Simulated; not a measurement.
**Run report: CH3Cl3Sn, single-point calculation**

- system: CH3Cl3Sn, multiplicity 3
- method: RPA (PBE)/def2-TZVP, UKS, core potentials def2-TZVP

The geometry is that of the parent species in another charge or spin state. The geometry comes from this level: PBE0-D4/def2-TZVP.

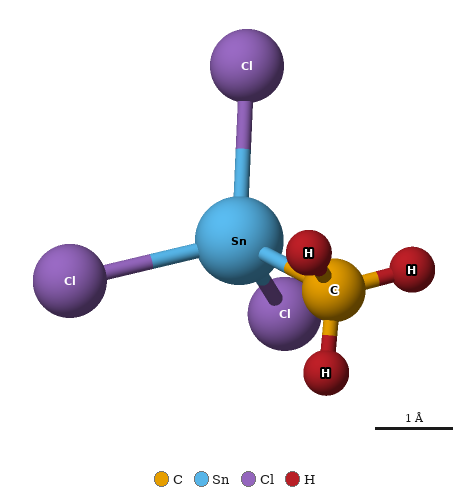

The input geometry (ball-and-stick view, seen at a tilt). Sticks mark near contacts.

Input file
```yaml
crystal:
  periodic: [false, false, false]
  atoms:
    - symbol: C
      position_ang: [-0.879670, -0.268220, 0.850050]
    - symbol: Sn
      position_ang: [0.604650, 0.184330, -0.584230]
    - symbol: Cl
      position_ang: [2.479290, -1.141660, -0.340330]
    - symbol: Cl
      position_ang: [-0.153230, -0.124450, -2.743480]
    - symbol: Cl
      position_ang: [1.315180, 2.376320, -0.434800]
    - symbol: H
      position_ang: [-1.176480, -1.308130, 0.723210]
    - symbol: H
      position_ang: [-0.460110, -0.110730, 1.842400]
    - symbol: H
      position_ang: [-1.729640, 0.392540, 0.687170]
basis:
  gaussian:
    orbitals: def2-TZVP
magnetization:
  spin_polarized: true
  initial_magnetization: 2
hamiltonian:
  xc: {name: PBE}
correlation:
  method: rpa
  frozen_orbitals: {C: 1, Cl: 5, H: 0, Sn: 4}
```

Machine: 1 thread of Intel Xeon (Granite Rapids), 16 GiB of memory available, shared host.

Launched with:
```bash
dft run job.yaml --threads 1 --pin off --max-ram 3480MiB --events-out events.jsonl --progress --plain --runs-dir runs
```

What the program printed
```
Functional definition: PBE
  name "PBE"
  parameter kappa = 0.804
  parameter beta = 0.06672455060314922
  exchange = pbe_x(kappa = kappa, mu = beta*pi^2/3)
  correlation = pbe_c(beta = beta)
1461 factors; integrals over basis functions are off by at most 9.9e-4 eV
mean field evaluation 1: about -44457.8187 eV, gradient 4.9e1 eV
mean field evaluation 2: about -44457.8192 eV, gradient 4.9e1 eV
mean field evaluation 4: about -44464.5344 eV, gradient 2.8e1 eV
mean field evaluation 8: about -44468.7790 eV, gradient 9.0e0 eV
mean field evaluation 16: about -44469.4538 eV, gradient 1.5e-2 eV
mean field evaluation 32: about -44468.7293 eV, gradient 8.8e0 eV
mean field evaluation 64: about -44469.4502 eV, gradient 8.0e-2 eV
mean field evaluation 96: about -44467.1030 eV, gradient 3.2e0 eV
mean field evaluation 128: about -44469.2954 eV, gradient 1.8e0 eV
mean field evaluation 160: about -44469.1489 eV, gradient 3.2e0 eV
mean field -44469.45384729 eV, -1634.2222864094 hartree, gradient 6.4e-6 eV, S^2 2.002907; 12 other end points of the search recorded, 0 dependent functions left out
20 core orbitals not correlated: weight in the atoms' cores, before any rotation towards them, 1.000 or more for the frozen orbitals, at most 0.000 for the correlated occupied ones
reference -44391.44932896 eV, -1631.3556732341 hartree; 22, 20 occupied and 168, 170 virtual orbitals, 1461 factors
Total energy: -44437.55278443 eV, -1633.0499439728 hartree
```

Key numbers

| quantity | value |
| --- | --- |
| outcome | converged |
| total energy | −1633.049944 hartree |
| SCF energy | −1634.222288 hartree |
| correlation energy | −1.694271 hartree |
| basis functions | 210 |
| ⟨S²⟩ | 2.003 |
| SCF solution under orbital rotations | stable |
| wall time | 62 s |
| peak memory | 0.65 GiB |
